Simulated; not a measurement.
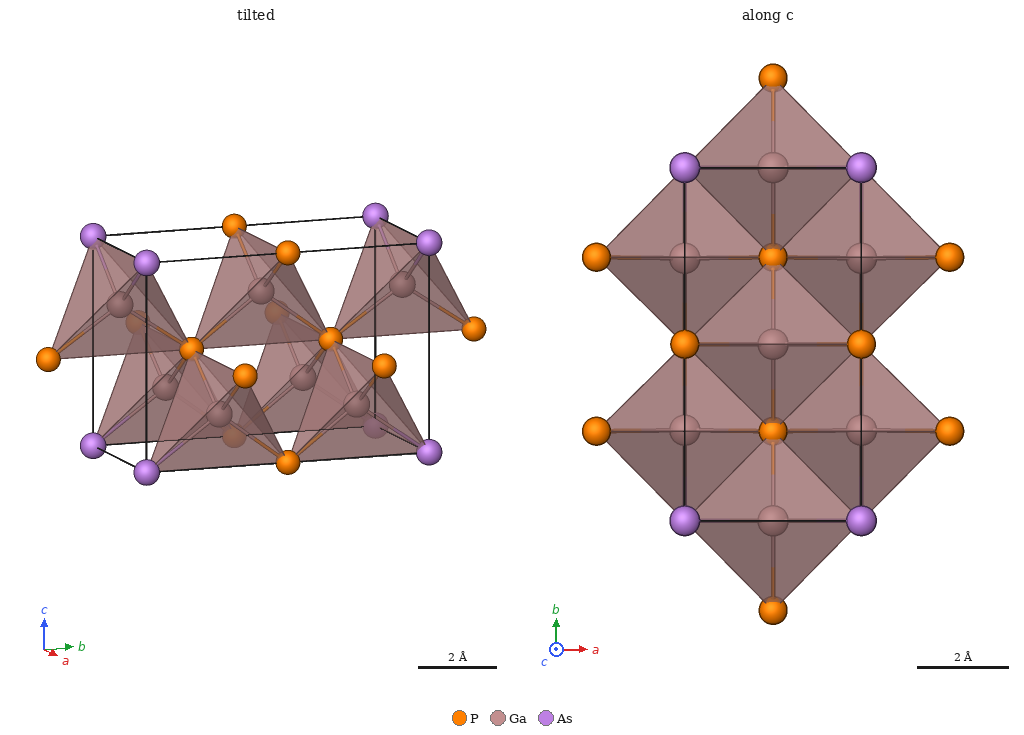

Structure drawing (polyhedral), viewed slightly off an axis and along the c axis. The edges of the conventional unit cell are marked. Some neighbours outside the box are added.

Ga$_{4}$AsP$_{3}$, space group Pmm2 (No. 25), a = 3.894 Å, b = 7.785 Å, c = 5.500 Å, α = 90.00°, β = 90.00°, γ = 90.00°. Provenance: a structure type filled with these elements by a generator (whether the compound takes this form wasn't checked). Earlier steps of the study may have refined or changed the cell and positions. A calculation with the program used it as input.

This one geometry was computed with an electronic-structure code (DFT, plane waves, PAW) at five levels of theory: PBE0, HSE06, r2SCAN, PBE with spin-orbit coupling and PBE. It was relaxed beforehand with r2SCAN.

Question: Which level gives the highest pressure at this volume, and what does that say about its equilibrium volume?

Answer: Highest: PBE with spin-orbit coupling (2.5 GPa) and PBE (2.6 GPa), which points to the largest equilibrium volume. Lowest, with the smallest volume: r2SCAN (0.0 GPa). Levels within 0.5 GPa of each other can't be told apart.

Question: How does the band gap change with the level of theory?

Answer: PBE with spin-orbit coupling: a gap of 1.36 eV, indirect, though the smallest direct gap is only 8 meV larger; PBE: a gap of 1.40 eV, indirect, though the smallest direct gap is only 8 meV larger; r2SCAN: a gap of 1.68 eV, indirect; HSE06: a gap of 2.05 eV, indirect; PBE0: a gap of 2.71 eV, indirect.

Question: Collect the results in a table.

Answer:
| level | cutoff (eV) | k-mesh of the run's cell | gap (eV) | pressure (GPa) |
| --- | --- | --- | --- | --- |
| PBE0 | 420 | 4×2×4 | 2.71 | 0.5 |
| HSE06 | 420 | 4×2×4 | 2.05 | 0.8 |
| r2SCAN | 500 | 6×4×6 | 1.68 | 0.0 |
| PBE with spin-orbit coupling | 420 | 6×4×6 | 1.36 | 2.5 |
| PBE | 420 | 6×4×6 | 1.40 | 2.6 |

Gaps are taken on the k-mesh, the band path or extra points of each run.

Time and hardware: 5 timed runs behind this (inputs of 8 atoms) took 38 s to 7.6 min of wall time each (median 2.5 min), on 4 threads of Intel Xeon at 2.5 GHz (Skylake/Cascade Lake). For example: PBE band structure, 38 s; r2SCAN single point, 38 s; PBE0 single point, 7.4 min; HSE06 single point, 7.6 min. Launch command: `dft run input.yaml --threads 4 --pin off --max-ram 6451MiB --backend cpu --events-out ev --progress --plain --runs-dir out`. The times give a sense of scale, and aren't a controlled comparison. The hosts were shared, so the times are rough. The program was a development build.
